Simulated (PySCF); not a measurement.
# Spin–spin coupling calculation, with input and output: C3H10GaNOS

- system: C3H10GaNOS
- method: PBE0/cc-pVDZ indirect spin-spin coupling, non-relativistic, IEF-PCM acetone (PySCF 2.14.0)

The geometry comes from this level: GFN2-xTB. It belongs to a series of runs on one base structure; here: solvent acetone; PBE0/cc-pVDZ; guess atom; damp 0.3. Figures and captions count atoms from 1; the log counts them from 0 in places.

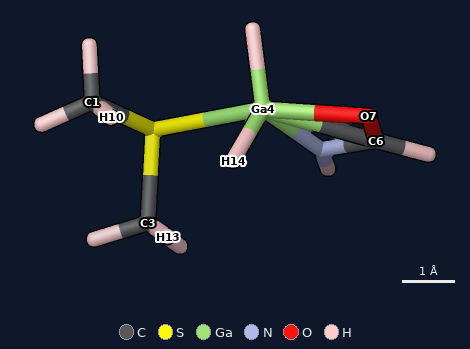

Figure 1. The structure (stick view, seen at a tilt; atoms are numbered from 1 in the order of the input). Sticks mark near contacts.

Results in brief

| quantity | value |
| --- | --- |
| outcome | converged |
| total energy | −2572.697142 hartree |
| HOMO | −6.99 eV |
| LUMO | 0.70 eV |
| dipole moment | 5.70 D |
| hardware | 1 CPU thread, shared host |
| wall time | 23 s |
| peak memory | 1 GiB |

Remarks

Settings chosen away from the usual ones: solvent acetone; PBE0/cc-pVDZ; guess atom; damp 0.3. Spin–orbit coupling is left out, which matters for the heavy atoms.

Input
```
{"job": {"kind": "j", "xc": "PBE0", "basis": "cc-pVDZ", "solvent": "acetone", "scf": {"guess": "atom", "damp": 0.3}}, "charge": 0, "multiplicity": 1}
C     -1.990849     1.493439    -0.392306
S     -1.093455     0.015238    -0.932292
C     -1.680374    -1.163969     0.313096
Ga     1.132235     0.700380     0.312128
N      1.902627    -1.052450    -0.219348
C      3.008104    -0.744376     0.407447
O      3.068445     0.346251     1.014289
H     -1.741244     2.285459    -1.092009
H     -3.056880     1.290027    -0.424868
H     -1.675264     1.773701     0.612463
H     -2.764119    -1.209605     0.273399
H     -1.259660    -2.131446     0.056067
H     -1.337889    -0.858931     1.302012
H      0.354929     0.730595     1.650905
H      1.373664     1.886917    -0.632286
H      1.876128    -1.930196    -0.723819
H      3.876602    -1.419002     0.413596
```

The first line tells a small driver script what to run in PySCF; the rest is the geometry in Å.

Launch command:
```bash
OMP_NUM_THREADS=1 python <driver script> task.json out
```

The program's output
```
damping 0.30 in the first 6 cycles
final grid: 134584 points
cycle   1  E = -2572.3948710740  dE =  1.734e+00  |g| = 1.161e+00  |ddm| = 8.256e+00
cycle   2  E = -2572.5912920463  dE = -1.964e-01  |g| = 6.957e-01  |ddm| = 2.932e+00
cycle   3  E = -2572.6512080929  dE = -5.992e-02  |g| = 4.749e-01  |ddm| = 1.628e+00
cycle   4  E = -2572.6743152442  dE = -2.311e-02  |g| = 3.401e-01  |ddm| = 1.081e+00
cycle   5  E = -2572.6846323345  dE = -1.032e-02  |g| = 2.564e-01  |ddm| = 7.536e-01
cycle   6  E = -2572.6655701178  dE =  1.906e-02  |g| = 4.091e-01  |ddm| = 8.112e-01
cycle   7  E = -2572.6210471653  dE =  4.452e-02  |g| = 6.426e-01  |ddm| = 1.264e+00
cycle   8  E = -2572.6966460862  dE = -7.560e-02  |g| = 4.795e-02  |ddm| = 7.748e-01
cycle   9  E = -2572.6971040365  dE = -4.580e-04  |g| = 1.332e-02  |ddm| = 7.437e-02
cycle  10  E = -2572.6971408543  dE = -3.682e-05  |g| = 2.316e-03  |ddm| = 1.806e-02
cycle  11  E = -2572.6971422272  dE = -1.373e-06  |g| = 3.325e-04  |ddm| = 4.242e-03
cycle  12  E = -2572.6971422572  dE = -3.001e-08  |g| = 5.782e-05  |ddm| = 6.402e-04
cycle  13  E = -2572.6971422580  dE = -7.481e-10  |g| = 2.068e-05  |ddm| = 1.012e-04
converged SCF energy = -2572.6971422580

Indirect spin-spin couplings (Hz)
  i      j    bonds     total        FC       PSO       DSO        SD
  0 C    1 S    1     -7.698    -8.635     0.892     0.046         -
  0 C    2 C    2     -0.553    -0.543    -0.026     0.015         -
  0 C    4 N    3     -0.399    -0.430     0.010     0.028    -0.007
  0 C    7 H    1    135.973   134.681     0.476     0.815         -
  0 C    8 H    1    139.947   138.705     0.445     0.797         -
  0 C    9 H    1    139.456   138.166     0.400     0.890         -
  0 C   10 H    3      2.144     2.000     0.027     0.116         -
  0 C   11 H    3      7.032     7.237     0.231    -0.437         -
  0 C   12 H    3      1.173     1.033     0.030     0.109         -
  0 C   13 H    3      2.287     2.075    -0.075     0.287         -
  0 C   14 H    3      0.540     0.398    -0.039     0.181         -
  0 C   15 H    4     -0.228    -0.034     0.104    -0.297         -
  0 C   16 H    5      0.175     0.355     0.124    -0.304         -
  1 S    2 C    1     -7.971    -8.875     0.858     0.046         -
  1 S    4 N    2     -3.313    -3.323     0.011    -0.007     0.007
  1 S    5 C    3      0.290     0.291     0.021    -0.023         -
  1 S    7 H    2      3.248     2.828     0.421    -0.002         -
  1 S    8 H    2     -0.874    -1.001     0.147    -0.020         -
  1 S    9 H    2     -0.878    -1.055     0.180    -0.003         -
  1 S   10 H    2     -0.916    -1.063     0.166    -0.019         -
  1 S   11 H    2      3.400     3.010     0.390     0.000         -
  1 S   12 H    2     -0.931    -1.099     0.168    -0.000         -
  1 S   13 H    2      1.386     1.438    -0.079     0.027         -
  1 S   14 H    2      5.708     5.692    -0.001     0.016         -
  1 S   15 H    3     -0.111    -0.190     0.053     0.025         -
  2 C    4 N    3      0.088     0.098     0.008    -0.021     0.003
  2 C    7 H    3      7.080     7.289     0.232    -0.441         -
  2 C    8 H    3      1.853     1.720     0.030     0.103         -
  2 C    9 H    3      1.423     1.281     0.019     0.123         -
  2 C   10 H    1    139.337   138.100     0.434     0.803         -
  2 C   11 H    1    136.125   134.840     0.458     0.827         -
  2 C   12 H    1    140.116   138.858     0.363     0.895         -
  2 C   13 H    3      3.335     3.065    -0.113     0.383         -
  2 C   14 H    3      1.504     1.926     0.056    -0.478         -
  4 N    5 C    1    -15.307   -19.563     4.806    -0.151    -0.400
  4 N    6 O    2      4.280     4.871    -1.792    -0.002     1.202
  4 N    8 H    4     -1.035    -1.105    -0.039     0.114    -0.005
  4 N   10 H    4      0.180     0.158    -0.046     0.066     0.003
  4 N   11 H    4     -0.153    -0.063     0.060    -0.162     0.011
  4 N   13 H    2     -0.870    -1.126     0.007     0.247     0.002
  4 N   14 H    2     -0.256    -0.526     0.003     0.267     0.000
  4 N   15 H    1    -76.654   -74.199    -1.794    -0.523    -0.138
  4 N   16 H    2     -4.836    -5.442     0.530     0.107    -0.031
  5 C    6 O    1      7.857    -2.009    10.045    -0.179         -
  5 C    7 H    5     -0.262    -0.004     0.070    -0.329         -
  5 C    8 H    5     -0.214     0.004     0.115    -0.333         -
  5 C    9 H    5     -0.353    -0.030     0.035    -0.359         -
  5 C   10 H    5     -0.169    -0.029     0.138    -0.279         -
  5 C   13 H    3     -0.056     0.515    -0.055    -0.516         -
  5 C   14 H    3      0.155     0.717    -0.039    -0.524         -
  5 C   15 H    2     -0.876     0.982    -1.514    -0.343         -
  5 C   16 H    1    162.279   161.721    -0.824     1.383         -
  6 O    7 H    6      0.157    -0.002    -0.008     0.166         -
  6 O    8 H    6      0.186     0.043    -0.043     0.185         -
  6 O    9 H    6      0.166    -0.015     0.024     0.156         -
  6 O   13 H    4     -3.879    -4.020     0.059     0.083         -
  6 O   14 H    4     -3.970    -4.124     0.047     0.108         -
  6 O   15 H    3     -2.804    -3.544     0.333     0.407         -
  6 O   16 H    2    -10.701   -11.846     0.953     0.193         -
  7 H    8 H    2    -11.217   -11.101     2.233    -2.350         -
  7 H    9 H    2    -10.838   -10.963     2.143    -2.018         -
  7 H   10 H    4     -0.745    -0.274     0.872    -1.342         -
  7 H   11 H    4      1.262     2.104     1.076    -1.919         -
  7 H   12 H    4     -0.947    -0.463     0.878    -1.361         -
  7 H   14 H    4      1.361     0.163    -0.522     1.720         -
  7 H   15 H    5     -0.618     0.002     0.438    -1.058         -
  7 H   16 H    6     -0.622    -0.010     0.464    -1.077         -
  8 H    9 H    2     -8.497    -8.461     2.178    -2.214         -
  8 H   10 H    4      0.932     0.171    -0.901     1.662         -
  8 H   11 H    4     -0.747    -0.281     0.842    -1.308         -
  8 H   12 H    4      0.269     0.140     0.288    -0.159         -
  8 H   14 H    4     -0.528    -0.219     0.619    -0.928         -
  8 H   15 H    5     -0.566    -0.022     0.503    -1.048         -
  8 H   16 H    6     -0.338     0.208     0.532    -1.078         -
  9 H   10 H    4      0.257     0.074     0.227    -0.044         -
  9 H   11 H    4     -0.943    -0.465     0.881    -1.359         -
  9 H   12 H    4      1.229     0.312    -0.816     1.733         -
  9 H   13 H    4      1.744    -0.429    -1.256     3.429         -
  9 H   14 H    4      0.401     0.047    -0.294     0.648         -
  9 H   15 H    5     -0.746     0.028     0.470    -1.244         -
  9 H   16 H    6     -0.708     0.020     0.444    -1.172         -
 10 H   11 H    2    -11.303   -11.189     2.191    -2.305         -
 10 H   12 H    2     -8.577    -8.538     2.144    -2.183         -
 10 H   13 H    4      0.170    -0.164     0.433    -0.098         -
 10 H   14 H    4      0.977     2.076     0.563    -1.662         -
 10 H   15 H    5     -0.172     0.030     0.485    -0.686         -
 10 H   16 H    6     -0.415    -0.012     0.568    -0.971         -
 11 H   12 H    2    -10.760   -10.862     2.085    -1.982         -
 11 H   13 H    4      0.223    -0.117     0.214     0.127         -
 11 H   14 H    4     -1.600    -0.107     0.400    -1.893         -
 11 H   15 H    5      0.780     0.018    -0.785     1.547         -
 12 H   13 H    4      1.997    -0.530    -1.500     4.028         -
 12 H   14 H    4     -1.452     0.475     0.173    -2.100         -
 12 H   16 H    6     -0.314    -0.003     0.349    -0.660         -
 13 H   14 H    2     14.831    20.780     0.272    -6.220         -
 13 H   15 H    3     -0.886     0.781     0.902    -2.570         -
 14 H   15 H    3     -1.062     0.577     0.878    -2.518         -
 14 H   16 H    4     -0.193     0.999     0.847    -2.039         -
 15 H   16 H    3      1.678     1.648     0.205    -0.175         -
```

Hardware: one thread of AMD EPYC 9R45. The machine was shared with other jobs.
